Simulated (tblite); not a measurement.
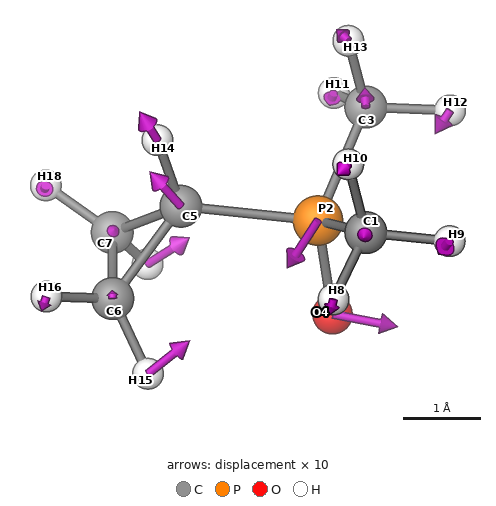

A relaxation of C$_{5}$H$_{11}$OP. The starting structure is drawn; purple arrows show the displacements, 10 times their true length. The two geometries are superimposed by the best rigid fit.

The picture is a ball-and-stick view, seen from a free direction.

Level of theory: GFN2-xTB geometry optimisation, gas phase (tblite 0.8.0). 

### What happened in the run?

The atom that moves furthest after the best rigid fit is the O atom (0.088 Å). By element the largest moves are O 0.088 Å, P 0.084 Å, H 0.078 Å, C 0.068 Å. Among the contacts that change: C–P 1.753 → 1.834 Å, O–P 1.502 → 1.467 Å, C–P 1.800 → 1.821 Å, C–C 1.507 → 1.489 Å. Bond angles that change, for instance: O–P–C 104.7° → 113.9°, P–C–C 120.6° → 115.1°, P–C–C 120.4° → 115.2°. After 29 geometry steps the energy has fallen by 7.19 kcal/mol. The run took 0.19 s on 1 thread of Arm Neoverse V1, on a shared host.
